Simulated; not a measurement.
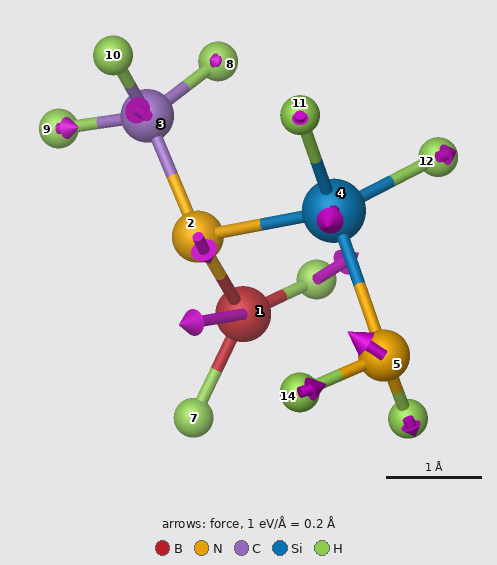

Starting geometry of CH₉BN₂Si (coarse preliminary run) with the computed forces as purple arrows. The picture is a ball-and-stick view, seen from a free direction.

The start comes from a force field.

The calculation used an electronic-structure code, RKS PBE-D4/def2-SVP. Set-up: force threshold 0.03 eV/Å; at most 200 steps.

**Is this structure relaxed? If not, where do the atoms go?**

It isn't relaxed: the largest force vector, on the B atom, is 5.23 eV/Å. The final displacements have little in common with the starting forces (cosine between the two patterns −0.03). An H atom moves most after the best rigid fit: 1.96 Å. By element the largest moves are H 1.96 Å, N 0.50 Å, B 0.48 Å, C 0.45 Å, Si 0.19 Å. Near-neighbour distances that change, for instance: B–N 1.567 → 1.405 Å, B–H 1.106 → 1.221 Å, N–Si 1.824 → 1.731 Å, H–Si 1.444 → 1.505 Å. Among the angles between lasting bonds that change: B–N–Si 105.8° → 122.8°, B–N–C 109.1° → 122.4°, Si–N–H 105.4° → 117.9°. Over 19 accepted moves (20 points after the start) the energy falls by 204.9 kJ/mol. Largest force component: 4 eV/Å at the start, 0.025 eV/Å at the end. The line search rejected the trial step at point 12 of the run, counted from 0.

The run behind this (14 atoms in its input) took 27 s on 4 threads of Arm Neoverse V2. The command was `dft run in.yaml --threads 4 --pin off --events-out ev --progress --plain --max-ram 10444MiB`. The host was shared, so the time is rough. The program was a development build.
